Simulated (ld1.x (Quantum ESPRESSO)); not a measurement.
# An ultrasoft potential for Lu, from input to tests

Task: generate the file, and judge it by its errors in other configurations, its logarithmic derivatives, its ghosts and its cutoff.

Program: ld1.x (Quantum ESPRESSO) 7.5. Reference atom: PBE, scalar-relativistic, spherical and spin-unpolarised. All values are calculated.

### 1 The atom and the settings

Typed settings, in words:

```json
{
  "element": "lutetium (Lu, Z = 71)",
  "type": "ultrasoft",
  "frozen core": "[Kr] 4d10",
  "valence charge": "25",
  "reference configuration": "4f14 5s2 5p6 5d1 6s2 6p0",
  "partial waves": "5s (bound): rcut 1.70, rcutus 2.30 bohr; 6s (bound): rcut 1.70, rcutus 2.30 bohr; 5p (bound): rcut 1.85, rcutus 2.15 bohr; 6p (bound, empty): rcut 1.85, rcutus 2.15 bohr; 5d (bound): rcut 2.75, rcutus 3.40 bohr; 5d channel at 1.6 Ry: rcut 2.75, rcutus 3.40 bohr; 4f (bound): rcut 0.70, rcutus 0.85 bohr; 4f channel at 2.5 Ry: rcut 0.70, rcutus 0.85 bohr",
  "local potential": "all-electron potential smoothed inside 1.25 bohr (lloc = -2)",
  "core correction": "not asked for",
  "augmentation charge": "PSQ, inside the norm-conserving radii"
}
```

The nodes and maxima of the atom's own shells, from an earlier all-electron run, set the scale for the radii.

All-electron outer shells of the reference configuration (PBE, scalar-relativistic, ld1.x):

```json
{"shell": "4p", "level (eV)": "-358.18", "outermost node (bohr)": "0.25", "outermost maximum (bohr)": "0.47"}
{"shell": "4d", "level (eV)": "-191.92", "outermost node (bohr)": "0.23", "outermost maximum (bohr)": "0.48"}
{"shell": "5s", "level (eV)": "-61.06", "outermost node (bohr)": "0.57", "outermost maximum (bohr)": "1.04"}
{"shell": "5p", "level (eV)": "-31.66", "outermost node (bohr)": "0.61", "outermost maximum (bohr)": "1.19"}
{"shell": "4f", "level (eV)": "-9.62", "outermost node (bohr)": "–", "outermost maximum (bohr)": "0.47"}
{"shell": "6s", "level (eV)": "-4.66", "outermost node (bohr)": "1.41", "outermost maximum (bohr)": "3.08"}
{"shell": "5d", "level (eV)": "-1.75", "outermost node (bohr)": "0.68", "outermost maximum (bohr)": "1.84"}
{"shell": "6p", "level (eV)": "-1.34", "outermost node (bohr)": "1.73", "outermost maximum (bohr)": "4.26"}
```

### 2 Generating the potential

The input, Lu.in:

```
 &input
   title='Lu', zed=71., rel=1, dft='PBE', iswitch=3,
   config='[Xe] 4f14 5d1 6s2 6p0',
   nld=4, rlderiv=3.70, eminld=-6.0, emaxld=5.0, deld=0.02
 /
 &inputp
   pseudotype=3, tm=.true., lloc=-2, rcloc=1.25,
   nlcc=.false.,
   which_augfun='PSQ', rmatch_augfun_nc=.true.,
   file_pseudopw='Lu.UPF', file_wfcaegen='ae.wfc', file_wfcncgen='nc.wfc', file_beta='beta', file_chi='chi', file_wfcusgen='us.wfc'
 /
8
5S  1  0   2.00   0.00  1.70  2.30  0.0
6S  2  0   2.00   0.00  1.70  2.30  0.0
5P  2  1   6.00   0.00  1.85  2.15  0.0
6P  3  1   0.00   0.00  1.85  2.15  0.0
5D  3  2   1.00   0.00  2.75  3.40  0.0
5D  3  2   0.00   1.60  2.75  3.40  0.0
4F  4  3  14.00   0.00  0.70  0.85  0.0
4F  4  3   0.00   2.50  0.70  0.85  0.0
 &test
   configts(1)='4f14 5s2 5p6 5d1 6s2 6p0'
 /
```

Launch:

```
$ ld1.x < Lu.in > Lu.out
```

The output, Lu.out (without the banner and most projector matrices):

```text
     Program LD1 v.7.5
     --------------------------- All-electron run ----------------------------

     Lu
     scalar relativistic calculation

     atomic number is 71.00
     dft =PBE   lsd =0 sic =0 latt =0  beta=0.20 tr2=1.0E-14
     Exchange-correlation= PBE
                           (   1   4   3   4   0   0   0)
     mesh =1271 r(mesh) = 100.71756 a.u. xmin = -7.00 dx = 0.01250
     1 Ry =  13.60569312 eV, c = 137.03599908

     n l     nl                  e(Ry)          e(Ha)          e(eV)
     1 0     1S 1( 2.00)     -4648.5360     -2324.2680    -63246.5547
     2 0     2S 1( 2.00)      -791.2845      -395.6422    -10765.9736
     2 1     2P 1( 6.00)      -696.0548      -348.0274     -9470.3078
     3 0     3S 1( 2.00)      -179.3236       -89.6618     -2439.8215
     3 1     3P 1( 6.00)      -150.7516       -75.3758     -2051.0794
     4 0     4S 1( 2.00)       -35.6988       -17.8494      -485.7065
     4 1     4P 1( 6.00)       -26.3256       -13.1628      -358.1779
     3 2     3D 1(10.00)      -116.4756       -58.2378     -1584.7315
     5 0     5S 1( 2.00)        -4.4877        -2.2439       -61.0585
     5 1     5P 1( 6.00)        -2.3270        -1.1635       -31.6611
     4 2     4D 1(10.00)       -14.1055        -7.0527      -191.9148
     4 3     4F 1(14.00)        -0.7073        -0.3537        -9.6238
     5 2     5D 1( 1.00)        -0.1286        -0.0643        -1.7493
     6 0     6S 1( 2.00)        -0.3424        -0.1712        -4.6591
     6 1     6P 1( 0.00)        -0.0988        -0.0494        -1.3448

     final scf error:  8.3E-15 reached in  37 iterations

     Etot =  -29126.697660 Ry,  -14563.348830 Ha, -396288.910042 eV

     Ekin =   31830.985536 Ry,   15915.492768 Ha,  433082.621009 eV
     Encl =  -71781.075823 Ry,  -35890.537911 Ha, -976631.289685 eV
     Eh   =   11423.681959 Ry,    5711.840979 Ha,  155427.111063 eV
     Exc  =    -600.289331 Ry,    -300.144666 Ha,   -8167.352428 eV

     normalization and overlap integrals

     s(1S/1S) =  1.000000  <r> =   0.0193  <r2> =    0.0005  r(max) =   0.0121
     s(2S/2S) =  1.000000  <r> =   0.0818  <r2> =    0.0079  r(max) =   0.0689
     s(2P/2P) =  1.000000  <r> =   0.0729  <r2> =    0.0065  r(max) =   0.0564
     s(3S/3S) =  1.000000  <r> =   0.2126  <r2> =    0.0517  r(max) =   0.1969
     s(3P/3P) =  1.000000  <r> =   0.2123  <r2> =    0.0523  r(max) =   0.1920
     s(4S/4S) =  1.000000  <r> =   0.4779  <r2> =    0.2579  r(max) =   0.4437
     s(4P/4P) =  1.000000  <r> =   0.5078  <r2> =    0.2935  r(max) =   0.4664
     s(3D/3D) =  1.000000  <r> =   0.1925  <r2> =    0.0434  r(max) =   0.1572
     s(5S/5S) =  1.000000  <r> =   1.1711  <r2> =    1.5453  r(max) =   1.0380
     s(5P/5P) =  1.000000  <r> =   1.3946  <r2> =    2.2180  r(max) =   1.1910
     s(4D/4D) =  1.000000  <r> =   0.5475  <r2> =    0.3481  r(max) =   0.4782
     s(4F/4F) =  1.000000  <r> =   0.7246  <r2> =    0.7011  r(max) =   0.4664
     s(5D/5D) =  1.000000  <r> =   2.9304  <r2> =   11.0633  r(max) =   1.8447
     s(6S/6S) =  1.000000  <r> =   3.6444  <r2> =   15.1664  r(max) =   3.0797
     s(6P/6P) =  1.000000  <r> =   5.3952  <r2> =   33.9240  r(max) =   4.2623

     ------------------------ End of All-electron run ------------------------

     --------------------- Generating US pseudopotential ---------------------

      Generating local potential from pseudized AE potential:
      Matching radius rcloc =   1.2500
      Enforcing V''(0)=0 (lloc=-2)

      Local pseudo, rcloc= 1.237 Estimated cut-off energy=    20.67 Ry
      Wfc-us  5S rcutus= 2.310  Estimated cut-off energy=    10.84 Ry
      Wfc-us  6S rcutus= 2.310  Estimated cut-off energy=    22.10 Ry
      Wfc-us  5P rcutus= 2.143  Estimated cut-off energy=    18.45 Ry
      Wfc-us  6P rcutus= 2.143  Estimated cut-off energy=    33.77 Ry
      Wfc-us  5D rcutus= 3.361  Estimated cut-off energy=    10.16 Ry
      Wfc-us  5D rcutus= 3.361  Estimated cut-off energy=     9.62 Ry
      Wfc-us  4F rcutus= 0.850  Estimated cut-off energy=   217.57 Ry
      Wfc-us  4F rcutus= 0.850  Estimated cut-off energy=   248.54 Ry

     Q pseudized with Bessel functions
     Expected ecutrho=    1182.4647 due to l1=  3   l2=  3

     ------------------- End of pseudopotential generation -------------------

     [... the all-electron block is printed once more ...]


     Computing logarithmic derivative in   3.69171
     Computing logarithmic derivative in   3.69171
     Computing the partial wave expansion
     R is outside the sphere for l=    0 j= 0.00
     R is outside the sphere for l=    0 j= 0.00
     R is outside the sphere for l=    1 j= 0.00
     R is outside the sphere for l=    1 j= 0.00
     R is outside the sphere for l=    2 j= 0.00
     R is outside the sphere for l=    2 j= 0.00
     R is outside the sphere for l=    3 j= 0.00
     R is outside the sphere for l=    3 j= 0.00

     ---------------------- Testing the pseudopotential ----------------------

     Lu
     scalar relativistic calculation

     atomic number is 71.00   valence charge is 25.00
     dft =PBE   lsd =0 sic =0 latt =0  beta=0.20 tr2=1.0E-14
     mesh =1271 r(mesh) = 100.71756 xmin = -7.00 dx = 0.01250

     n l     nl             e AE (Ry)        e PS (Ry)    De AE-PS (Ry)
     4 3     4F   1(14.00)       -0.70733       -0.70729       -0.00004
     1 0     5S   1( 2.00)       -4.48772       -4.48768       -0.00003
     2 1     5P   1( 6.00)       -2.32704       -2.32702       -0.00003
     3 2     5D   1( 1.00)       -0.12857       -0.12856       -0.00001
     2 0     6S   1( 2.00)       -0.34244       -0.34243       -0.00000
     3 1     6P   1( 0.00)       -0.09884       -0.09884       -0.00000

     eps = 4.6E-15  iter =  8

     Etot =  -29126.697660 Ry,  -14563.348830 Ha, -396288.910042 eV
     Etotps =  -553.519153 Ry,    -276.759577 Ha,   -7531.011737 eV

     Ekin =     306.143882 Ry,     153.071941 Ha,    4165.299708 eV
     Encl =   -1268.578200 Ry,    -634.289100 Ha,  -17259.885694 eV
     Ehrt =     534.571090 Ry,     267.285545 Ha,    7273.210202 eV
     Ecxc =     -47.910540 Ry,     -23.955270 Ha,    -651.856104 eV
     Epseu=     -77.745385 Ry,     -38.872692 Ha,   -1057.779848 eV

     ---------------------- End of pseudopotential test ----------------------
```

Run time: 2.9 s. Hardware: 1 thread of Neoverse-V1, shared host. (Generation and the later configuration tests together.)

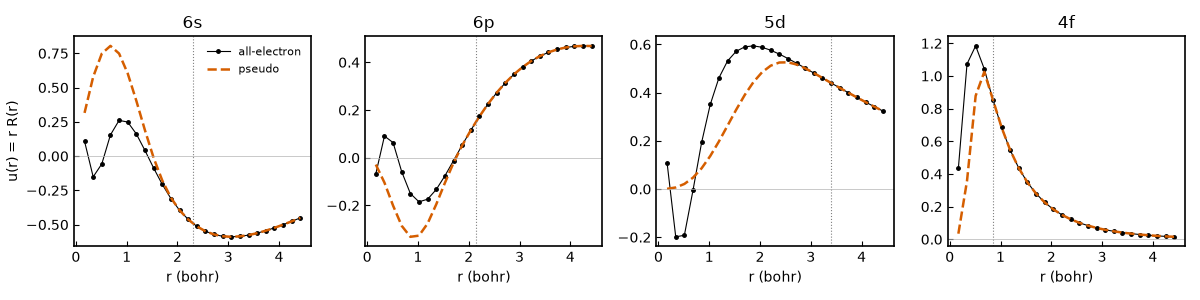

Bound waves of the atom and their pseudo partners (6s, 6p, 5d, 4f), with the matching radii dotted. The curves join 26 sampled radii, too few to resolve the innermost nodes.

### 3 Configuration tests

The input, Lu.test.in:

```
 &input
   title='Lu', zed=71., rel=1, dft='PBE', iswitch=2,
   config='[Xe] 4f14 5d1 6s2 6p0'
 /
 &test
   file_pseudo='Lu.UPF', nconf=8,
   configts(1)='4f14 5s2 5p6 5d1 6s2 6p0',
   configts(2)='4f14 5s2 5p6 5d1 6s1 6p0',
   configts(3)='4f14 5s2 5p6 5d1 6s0 6p0',
   configts(4)='4f14 5s2 5p6 5d0 6s0 6p0',
   configts(5)='4f14 5s1 5p6 5d1 6s2 6p0',
   configts(6)='4f14 5s2 5p6 5d2 6s0 6p0',
   configts(7)='4f13 5s2 5p6 5d2 6s2 6p0',
   configts(8)='4f14 5s2 5p6 5d1 6s0 6p1'
 /
```

Launch:

```
$ ld1.x < Lu.test.in > Lu.test.out
```

Lu.test.out, the pseudopotential blocks, each with the warnings that came before it:

```text
     ---------------------- Testing the pseudopotential ----------------------

     Lu
     scalar relativistic calculation

     atomic number is 71.00   valence charge is 25.00
     dft =PBE   lsd =0 sic =0 latt =0  beta=0.20 tr2=1.0E-14
     mesh =1271 r(mesh) = 100.71756 xmin = -7.00 dx = 0.01250

     n l     nl             e AE (Ry)        e PS (Ry)    De AE-PS (Ry)
     4 3     4F   1(14.00)       -0.70733       -0.70729       -0.00004
     1 0     5S   1( 2.00)       -4.48772       -4.48768       -0.00003
     2 1     5P   1( 6.00)       -2.32704       -2.32702       -0.00003
     3 2     5D   1( 1.00)       -0.12857       -0.12856       -0.00001
     2 0     6S   1( 2.00)       -0.34244       -0.34243       -0.00000
     3 1     6P   1( 0.00)       -0.09884       -0.09884       -0.00000

     eps = 4.5E-15  iter =  8

     Etot =  -29126.697660 Ry,  -14563.348830 Ha, -396288.910042 eV
     Etotps =  -553.519153 Ry,    -276.759577 Ha,   -7531.011737 eV

     Ekin =     306.143882 Ry,     153.071941 Ha,    4165.299708 eV
     Encl =   -1268.578200 Ry,    -634.289100 Ha,  -17259.885695 eV
     Ehrt =     534.571090 Ry,     267.285545 Ha,    7273.210202 eV
     Ecxc =     -47.910540 Ry,     -23.955270 Ha,    -651.856104 eV
     Epseu=     -77.745385 Ry,     -38.872692 Ha,   -1057.779848 eV

     ---------------------- End of pseudopotential test ----------------------

     ---------------------- Testing the pseudopotential ----------------------

     Lu
     [...]
     n l     nl             e AE (Ry)        e PS (Ry)    De AE-PS (Ry)
     4 3     4F   1(14.00)       -1.20018       -1.20032        0.00015
     1 0     5S   1( 2.00)       -4.98116       -4.98043       -0.00073
     2 1     5P   1( 6.00)       -2.82057       -2.81997       -0.00060
     3 2     5D   1( 1.00)       -0.57837       -0.57819       -0.00018
     2 0     6S   1( 1.00)       -0.75043       -0.75049        0.00006
     3 1     6P   1( 0.00)       -0.44222       -0.44210       -0.00011

     eps = 6.9E-15  iter = 15

     Etot =  -29126.156336 Ry,  -14563.078168 Ha, -396281.544964 eV
     Etotps =  -552.977612 Ry,    -276.488806 Ha,   -7523.643687 eV
     dEtot_ae =       0.541323 Ry
     dEtot_ps =       0.541542 Ry,   Delta E=      -0.000218 Ry

     [...]
     ---------------------- End of pseudopotential test ----------------------

     ---------------------- Testing the pseudopotential ----------------------

     Lu
     [...]
     n l     nl             e AE (Ry)        e PS (Ry)    De AE-PS (Ry)
     4 3     4F   1(14.00)       -1.78679       -1.78705        0.00025
     1 0     5S   1( 2.00)       -5.56918       -5.56706       -0.00212
     2 1     5P   1( 6.00)       -3.40536       -3.40354       -0.00182
     3 2     5D   1( 1.00)       -1.10711       -1.10638       -0.00074
     2 0     6S   1( 0.00)       -1.21097       -1.21118        0.00021
     3 1     6P   1( 0.00)       -0.83773       -0.83753       -0.00020

     eps = 8.8E-16  iter = 14

     Etot =  -29125.180370 Ry,  -14562.590185 Ha, -396268.266270 eV
     Etotps =  -552.001171 Ry,    -276.000586 Ha,   -7510.358536 eV
     dEtot_ae =       1.517289 Ry
     dEtot_ps =       1.517982 Ry,   Delta E=      -0.000693 Ry

     [...]
     ---------------------- End of pseudopotential test ----------------------

     ---------------------- Testing the pseudopotential ----------------------

     Lu
     [...]
     n l     nl             e AE (Ry)        e PS (Ry)    De AE-PS (Ry)
     4 3     4F   1(14.00)       -2.66105       -2.66389        0.00285
     1 0     5S   1( 2.00)       -6.44622       -6.44343       -0.00278
     2 1     5P   1( 6.00)       -4.26010       -4.25700       -0.00310
     3 2     5D   1( 0.00)       -1.84397       -1.84225       -0.00172
     2 0     6S   1( 0.00)       -1.80314       -1.80206       -0.00108
     3 1     6P   1( 0.00)       -1.33444       -1.33522        0.00078

     eps = 5.7E-15  iter = 15

     Etot =  -29123.713530 Ry,  -14561.856765 Ha, -396248.308892 eV
     Etotps =  -550.535523 Ry,    -275.267761 Ha,   -7490.417373 eV
     dEtot_ae =       2.984130 Ry
     dEtot_ps =       2.983631 Ry,   Delta E=       0.000499 Ry

     [...]
     ---------------------- End of pseudopotential test ----------------------

     Warning: n=1, l=0 expected 0 nodes, found 1
     Warning: n=2, l=1 expected 0 nodes, found 1
     Warning: n=3, l=2 expected 0 nodes, found 1
     Warning: n=4, l=3 expected 0 nodes, found 1
     ---------------------- Testing the pseudopotential ----------------------

     Lu
     [...]
     n l     nl             e AE (Ry)        e PS (Ry)    De AE-PS (Ry)
     4 3     4F   1(14.00)       -1.67803       -1.67957        0.00154
     1 0     5S   1( 1.00)       -5.41269       -5.40681       -0.00588  !
     2 1     5P   1( 6.00)       -3.19901       -3.19779       -0.00122
     3 2     5D   1( 1.00)       -0.79112       -0.79114        0.00002
     2 0     6S   1( 2.00)       -0.85967       -0.85850       -0.00116
     3 1     6P   1( 0.00)       -0.50453       -0.50288       -0.00165

     eps = 2.8E-15  iter = 25

     Etot =  -29121.768534 Ry,  -14560.884267 Ha, -396221.845874 eV
     Etotps =  -548.589198 Ry,    -274.294599 Ha,   -7463.936276 eV
     dEtot_ae =       4.929125 Ry
     dEtot_ps =       4.929955 Ry,   Delta E=      -0.000830 Ry

     [...]
     ---------------------- End of pseudopotential test ----------------------

     ---------------------- Testing the pseudopotential ----------------------

     Lu
     [...]
     n l     nl             e AE (Ry)        e PS (Ry)    De AE-PS (Ry)
     4 3     4F   1(14.00)       -1.07155       -1.07442        0.00287
     1 0     5S   1( 2.00)       -4.84799       -4.84845        0.00046
     2 1     5P   1( 6.00)       -2.69642       -2.69731        0.00089
     3 2     5D   1( 2.00)       -0.50032       -0.50073        0.00040
     2 0     6S   1( 0.00)       -0.69895       -0.69945        0.00051
     3 1     6P   1( 0.00)       -0.40959       -0.40904       -0.00055

     eps = 2.9E-15  iter = 19

     Etot =  -29125.970615 Ry,  -14562.985308 Ha, -396279.018100 eV
     Etotps =  -552.791457 Ry,    -276.395729 Ha,   -7521.110927 eV
     dEtot_ae =       0.727044 Ry
     dEtot_ps =       0.727696 Ry,   Delta E=      -0.000652 Ry

     [...]
     ---------------------- End of pseudopotential test ----------------------
```

2 tests gave no usable energy difference (4f13 5s2 5p6 5d2 6s2 6p0; 4f14 5s2 5p6 5d1 6s0 6p1); the test run stopped with "negative rho".

Excitation and ionisation energies from 4f14 5s2 5p6 5d1 6s2 6p0, with the error of the potential. A star marks tests that logged a warning.

| valence configuration | charge | ΔE all-electron (eV) | error AE − PS (meV) |
| --- | --- | --- | --- |
| 4f14 5s2 5p6 5d1 6s1 6p0 | +1 | 7.365 | -3.0 |
| 4f14 5s2 5p6 5d1 6s0 6p0 | +2 | 20.644 | -9.4 |
| 4f14 5s2 5p6 5d0 6s0 6p0 | +3 | 40.601 | +6.8 |
| 4f14 5s1 5p6 5d1 6s2 6p0 * | +1 | 67.064 | -11 |
| 4f14 5s2 5p6 5d2 6s0 6p0 | +1 | 9.892 | -8.9 |

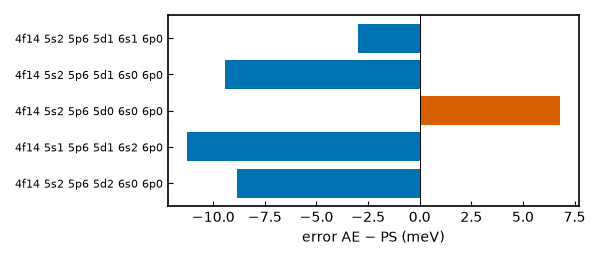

Error of the potential in each test configuration.

### 4 Logarithmic derivatives

Taken from the files of the generation run. The phase is arctan(r·u′/u) with u = r·R, unwrapped, with energies in Ry. A pole is an energy at which the radial function vanishes at the test radius. The pseudo phase is shifted by a multiple of π to meet the all-electron one at the reference energy. Levels narrower than the energy grid can be missing from the poles. Left out: p, where the overlap operator is not positive , so their phases aren't trusted. The last column is the largest difference on the grid between −1 and +1 Ry.

| channel | radius (bohr) | reference (Ry) | poles AE | poles PS | window around the reference with phases within 0.05 rad (Ry) | largest difference near zero (rad) |
| --- | --- | --- | --- | --- | --- | --- |
| s | 3.69 | -0.34 | -4.49, 0.47, 4.77 | -4.49, 0.48, 4.86 | below 2.1 | 0.001 |
| d | 3.69 | -0.13 | 0.14, 3.04 | 0.14, 2.95 | below 3.7 | 0.004 |
| f | 3.69 | -0.71 | -0.71, 2.18 | -0.71, 2.18 | the whole range | 0.000 |

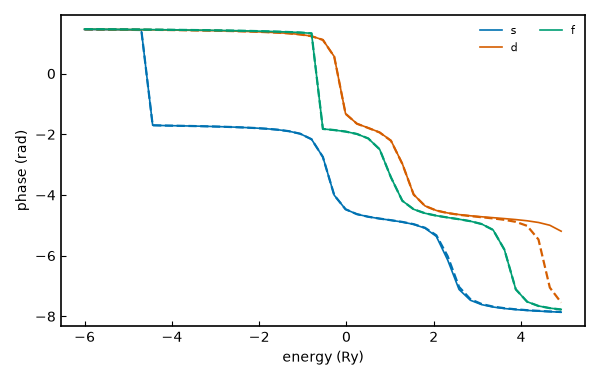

Phases by channel: all-electron solid, pseudo dashed.

### 5 Plane-wave convergence, by spherical Bessel functions

A separate test, outside the generator: the pseudo-atom's Hamiltonian at the reference potential is diagonalised in spherical Bessel functions j_l(qr) that vanish at 20 bohr, with q² up to the cutoff.

No cutoffs are read. The overlap operator is not positive in p (lowest eigenvalue -0.028), so the test is not defined there. The ghost test is not conclusive.

### 6 What came out

```
                                                quantity                                                                                  value
                                                 cutoffs                                                                         not determined
                                            bound ghosts                                                                         not determined
                            largest test error (AE − PS)  -11 meV, for 4f14 5s1 5p6 5d1 6s2 6p0 (this test logged a warning) (2 tests unsolved)
largest phase difference near zero energy, channels read                                                                              0.004 rad
         lowest eigenvalue of the overlap (Bessel basis)                                                                             -0.028 (p)
               density cutoff estimated by the generator                                                                                1182 Ry
```

What this shows: The overlap operator is not positive definite in p, so a plane-wave run would break down once the basis is large enough. The worst unpolarised test, 4f14 5s1 5p6 5d1 6s2 6p0, is off by 11 meV on 67.1 eV; by total energies transferability rates as good where solved. The test run broke off, so later configurations gave nothing; the verdict rests on few tests. No cutoffs are read. Ghosts could not be judged. Near zero energy the phases of the channels with partial waves that could be evaluated agree within 0.004 rad. All of this concerns the isolated atom, not yet a solid.
